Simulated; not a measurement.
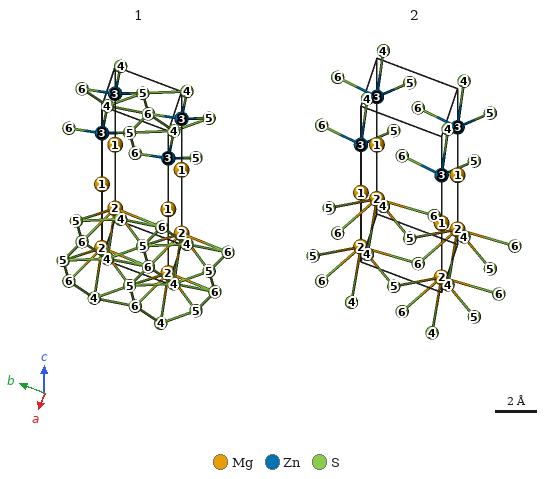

Two geometries of solid Mg2ZnS3 (a generated structure, set up in P31m) (coarse preliminary run), drawn at one scale. One is the start of a relaxation, the other its converged end. Style: ball-and-stick. Shown: the cell of the calculation, from a free direction.

Computed with DFT PBE, scalar-relativistic, plane waves, PAW. (plane-wave cutoff 420 eV; k-point mesh 6 × 6 × 2; occupations gaussian; smearing width 0.1 eV; no spin polarisation; cell and atoms relaxed; force threshold 0.04 eV/Å; at most 70 steps)

Which geometry has the lower energy?

Answer. Structure 2 is the relaxed one. The energy falls by 2149 meV per atom in 11 accepted moves (13 points after the start). The largest force component goes from 17 to 0.011 eV/Å. The pressure goes from 53.57 to 0.03 GPa. At 2 points the geometry stayed and the basis and grid were re-selected for the new cell (energy shift of 11.6 meV per atom at most each time). The atom that moves furthest relative to the cell is Zn3 (0.60 Å along −c). By element the largest moves are Zn 0.60 Å, Mg 0.38 Å, S 0.26 Å. The volume changes by +50.2 %, with a = b 4.164 → 5.055 Å (+21.4 %), c 8.448 → 8.608 Å (+1.9 %). Some distances before and after: Mg2–Zn3 2.110 → 2.966 Å, Zn3–S4 1.834 → 2.531 Å, Mg2–S4 2.860 → 3.348 Å, S4–S5 2.168 → 2.654 Å. Among the angles between lasting bonds that change: S4–Zn3–S5 109.7° → 89.6°, Mg2–S4–Zn3 60.2° → 71.5°, S4–Mg2–S5 81.6° → 89.0°. The space group stays P31m (No. 157).

Limits of the set-up: the k-point mesh may be coarse for a cell with partly filled bands.

Run time: the PBE cell relaxation behind this (6 atoms in its input) took 43 s on one thread of Intel Xeon 6975P-C (Granite Rapids), with a peak memory of 0.45 GiB. The command was `dft run input.yaml --threads 1 --pin off --max-ram 2560MiB --backend cpu --events-out ev --progress --plain --runs-dir out`. The host was shared with other jobs. The program was a development build.
